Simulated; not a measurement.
```yaml
atoms:
  - { symbol: Al, position_ang: [0.0836, -0.0776, 0.1417] }
  - { symbol: Cl, position_ang: [0.0168, 0.5398, 2.2074] }
  - { symbol: Cl, position_ang: [1.8523, 0.4498, -0.9131] }
  - { symbol: H, position_ang: [-1.2963, -0.1647, -0.6426] }
  - { symbol: O, position_ang: [0.3808, -2.0157, 0.6087] }
  - { symbol: H, position_ang: [-0.4022, -2.5708, 0.4022] }
  - { symbol: H, position_ang: [0.5001, -2.0430, 1.5867] }
```

Method: RKS PBE-D4/6-31G*.

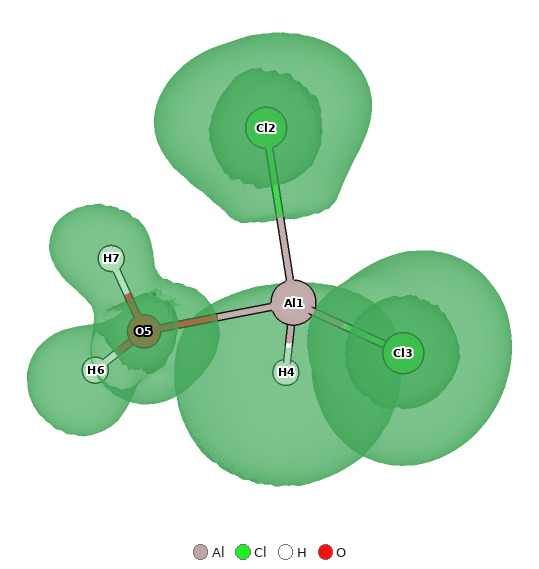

AlCl2H3O. Isosurface of the electron localisation function at 0.75 (green), seen across its widest extent. Only the valence region is drawn (cores and ρ < 0.01 e/Å³ removed).

### Where are the electrons localised?

At this value the surface marks out one region around a hydrogen nucleus, two regions on Cl in which the atom's valence shell and bonds are merged and one joined region spread over several atoms (H, O), in which their bonds and any lone pairs are merged.

Values along some short contacts:
Al–O (2.02 Å): the ELF peaks at about 0.90 in the valence shell of O, 0.7 Å from its nucleus, and is about 0.45 at the midpoint. Al–Cl (2.13 Å): the ELF peaks at about 0.85 in the valence shell of Cl, 0.9 Å from its nucleus, and is about 0.80 at the midpoint.

Run time: the PBE-D4/6-31G* relaxation behind this (7 atoms in its input) took 11 s (wall time) on 2 threads of Arm Neoverse V2, with a peak memory of 0.12 GiB. Launch command: `dft run input.yaml --threads 2 --pin off --max-ram 3072MiB --backend cpu --events-out ev --progress --plain --runs-dir out`. The host was shared with other jobs. The program was a development build.
